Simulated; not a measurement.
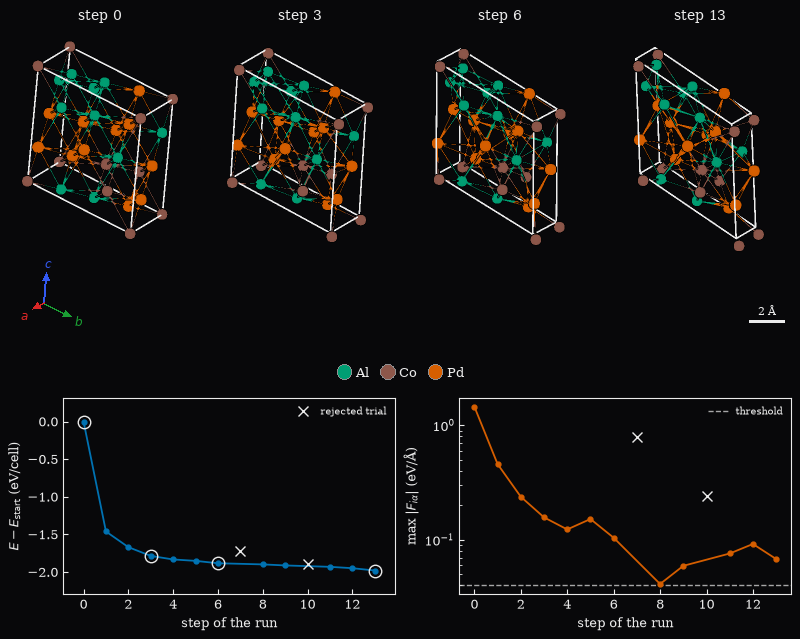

Frames of a relaxation of a crystal of Al$_{6}$Co$_{3}$Pd$_{7}$ (a generated structure, set up in P1) (coarse preliminary run), marked on the history of the run. The picture is a ball-and-stick view of the cell of the calculation, seen slightly off an axis.

Case: elements placed on the fcc lattice at random.

These are results of an electronic-structure code, DFT PBE, scalar-relativistic, plane waves, PAW, not measurements. Settings: plane-wave cutoff 420 eV; k-point mesh 3 × 3 × 3; occupations gaussian; smearing width 0.1 eV; collinear spin; cell and atoms relaxed; force threshold 0.04 eV/Å; at most 50 steps.

> Describe the path.

The run was cut off at its time limit before the relaxation converged, so the last structure is only a point on the way. A Pd atom moves most relative to the cell: 0.71 Å along [2 3 3]. By element the largest moves are Pd 0.71 Å, Co 0.69 Å, Al 0.67 Å. Cell: a 6.769 → 6.895 Å (+1.9 %), b 6.769 → 6.786 Å (+0.2 %), c 6.769 → 6.658 Å (−1.6 %), α 109.5° → 124.3°, β 109.5° → 102.1°, γ 109.5° → 103.5°. Volume −5.1 %. Near-neighbour distances that change, for instance: Co–Pd 2.754 → 4.096 Å, Al–Pd 3.926 → 2.588 Å, Al–Co 3.890 → 2.663 Å, Al–Al 2.729 → 3.955 Å. New bonds form, among them: Al–Pd (3.93 → 2.59 Å), Pd–Pd (3.96 → 2.75 Å). The space group stays P1 (No. 1). Over 11 accepted moves (13 points after the start) the energy falls by 1.979 eV per cell of the calculation. The largest force component goes from 1.5 to 0.068 eV/Å. Pressure: −6.93 GPa at the start and 0.01 GPa at the end. The line search rejected the trial steps at points 7, 10 of the run. The run took 16 min on 4 threads of Arm Neoverse V1, with other jobs on the host, peak memory 1.5 GiB. From step 0 to 3: a Pd atom moves most (0.29 Å), volume −5.0 %, energy −1.785 eV per cell of the calculation. From step 3 to 6: an Al atom moves most (0.24 Å), volume +0.2 %, energy −97.5 meV per cell of the calculation. From step 6 to 13: a Pd atom moves most (0.34 Å), volume −0.3 %, energy −96.3 meV per cell of the calculation.

| step | E − E(0), meV/atom | largest force component, eV/Å | pressure, GPa | volume, Å³/atom | note |
| --- | --- | --- | --- | --- | --- |
| 0 | 0.00 | 1.4546 | -6.93 | 14.925 |  |
| 1 | -91.28 | 0.4585 | 3.39 | 13.798 |  |
| 2 | -104.29 | 0.2376 | -0.73 | 14.201 |  |
| 3 | -111.57 | 0.1571 | 0.03 | 14.173 |  |
| 4 | -114.50 | 0.1232 | -0.23 | 14.200 |  |
| 5 | -115.68 | 0.1520 | 0.11 | 14.192 |  |
| 6 | -117.66 | 0.1043 | 0.11 | 14.199 |  |
| 7 | -107.87 | 0.7875 | 1.04 | 14.148 | rejected |
| 8 | -118.62 | 0.0412 | -0.05 | 14.204 |  |
| 9 | -119.47 | 0.0593 | 0.06 | 14.179 |  |
| 10 | -118.51 | 0.2424 | 0.24 | 14.144 | rejected |
| 11 | -120.63 | 0.0760 | -0.09 | 14.183 |  |
| 12 | -121.76 | 0.0920 | 0.07 | 14.159 |  |
| 13 | -123.68 | 0.0680 | 0.01 | 14.163 |  |
